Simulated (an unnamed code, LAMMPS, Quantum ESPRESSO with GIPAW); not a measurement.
# B8Li6O15: which units give the 11B lines?

The model is a borate glass of 29 atoms, B8Li6O15, relaxed by DFT. Its 11B parameters were calculated by GIPAW (PBE, shifts against BF3·OEt2), field gradients by PAW.

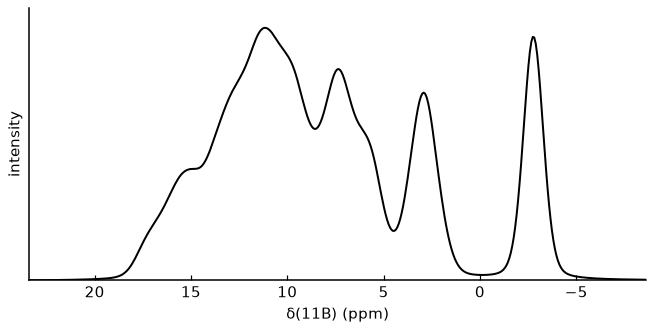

Simulated spectrum: 11B fast MAS, 18.8 T (256.9 MHz), central transition to second order, lines broadened by 1.2 ppm; rigid lattice, with dipolar and J couplings and satellite transitions left out. Well-separated maxima, weaker and overlapping ones left out (ppm: height): 11.2: 1.00, 7.3: 0.84, 2.9: 0.74, -2.7: 0.96.

```csv
line,δ_iso (ppm),span on the shift scale (ppm),|C_Q| (MHz),η_Q
1,17.8,67.7,2.37,0.71
2,14.6,20.7,2.70,0.32
3,14.5,63.6,2.35,0.70
4,12.2,25.6,2.19,0.33
5,10.2,73.4,2.29,0.75
6,8.1,14.7,2.13,0.14
7,3.8,28.3,1.37,0.96
8,-2.6,18.8,0.61,0.98
```

**Question.** What surrounds the B atoms behind each line?

In the model: B[3]: lines 1, 2, 3, 4, 5, 6; B[4]: lines 7, 8. The classes stand apart in shift or in quadrupolar coupling.

```csv
atom,surroundings,further,mean bond (Å),bridge angle (°),δ_iso (ppm)
B3,B[3],next 2 B,1.392,128,17.8
B1,B[3],next 3 B,1.388,133,14.6
B7,B[3],next 2 B,1.389,141,14.5
B5,B[3],next 3 B,1.383,132,12.2
B8,B[3],next 2 B,1.392,153,10.2
B6,B[3],next 3 B,1.379,154,8.1
B4,B[4],next 3 B,1.504,126,3.8
B2,B[4],next 4 B,1.494,134,-2.6
```

Higher coordination shields B: the mean shift drops by 12 ppm for each further neighbour. Planar BO3 has the far larger coupling (P_Q 2.4 against 1.1 MHz), which broadens its line and pulls it towards the narrow BO4 line, the more so the weaker the magnet. Over the 6 sites of class B[3], δ_iso falls with the mean bridging angle, by 0.27 ppm for each degree (correlation -0.85; few points, so a rough guide). A cell this small, quenched at 100 K/ps, samples local units but gives no reliable shares of them. Strain and the lack of motion tend to raise the couplings of tetrahedral and modifier sites above measured ones. Four-coordinate boron with a non-bridging oxygen, which this model holds, is rare in real glasses and comes from the quench potential. The cell's shape was held, which leaves principal stresses that differ by up to 7.4 GPa. The response used a single k-point, (¼, ¼, ¼). In tests on three oxide cells of about 25 atoms that left errors of 1 to 3.5 ppm on Si and Al, under 1 ppm on B, Li and H and 5 to 12 ppm on O (r.m.s., against a shifted 2×2×2 mesh); other nuclei were not tested. Spans missed by up to 10 ppm on Si and Al and by tens of ppm on O, so none are given for anions. The reference line of 11B has a scatter of 0.18 ppm.

Wall times in the study that this comes from, which may hold more runs than are used here (PBE, Li6B8O15, 29 atoms), on shared hosts:

| program | run | k-mesh | cutoff | hardware | wall time |
| --- | --- | --- | --- | --- | --- |
| unnamed code | SCF and fields at the nuclei | 2×2×2 | 420 eV | 2 threads of Intel Xeon at 2.30GHz | 8 s |

Each time is that of one step. Some steps read the files of earlier runs, which need not all be listed here.

[Logs are printed without paths, hosts, clocks, repeated set-up lines and the standing remarks that a program may print on its own settings, such as how far it seeks lower states.]

[Hosts, paths, dates, database ids (printed as entryN), source tags and the programs' standing remarks are cut or masked in the printed files.]

[Where a shifted k mesh is named, it is that of the shielding runs; field gradients and relaxations by the unnamed code can have run on the unshifted mesh.]

[This study's Quantum ESPRESSO runs used a patched development version (8.0dev).]
